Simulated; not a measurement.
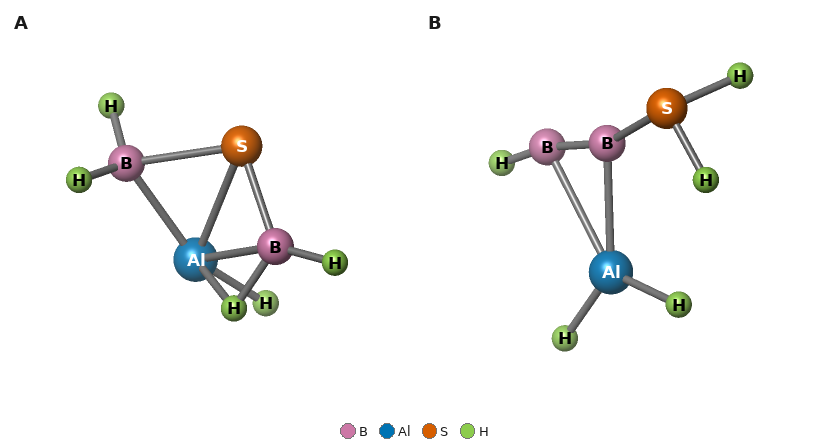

2 stationary structures of one formula. Geometries: PBE0-D4/def2-TZVP. Electronic energies: RHF-CCSD(T) (frozen core)/def2-TZVPP, without zero-point energy. No frequency run is at hand to confirm each as a minimum. Each is one conformer, not always the lowest.

**Rank them by energy, lowest first.**

A is lowest; B lies 3.008 eV above it.

Give E(B) − E(A) in eV at these levels too: r2SCAN-D4/def2-TZVPP; RHF-CCSD(T) (frozen core)/def2-TZVPP; ωB97M-V/def2-TZVPP; B3LYP-D4/def2-TZVPP; PBE-D4/def2-TZVPP; PBE0-D4/def2-TZVPP; PBE0-D4/def2-TZVP.

```csv
level,E(B) − E(A) (eV)
r2SCAN-D4/def2-TZVPP,+2.967
RHF-CCSD(T) (frozen core)/def2-TZVPP,+3.008
ωB97M-V/def2-TZVPP,+3.085
B3LYP-D4/def2-TZVPP,+2.972
PBE-D4/def2-TZVPP,+2.915
PBE0-D4/def2-TZVPP,+3.018
PBE0-D4/def2-TZVP,+3.029
```

Cost: 14 timed runs behind this (inputs of 9 atoms) took 3.3 s to 1.8 min of wall time each (median 7.8 s), on 2 threads of Arm Neoverse V1. The hosts were shared, so the times are rough. The program was a development build.
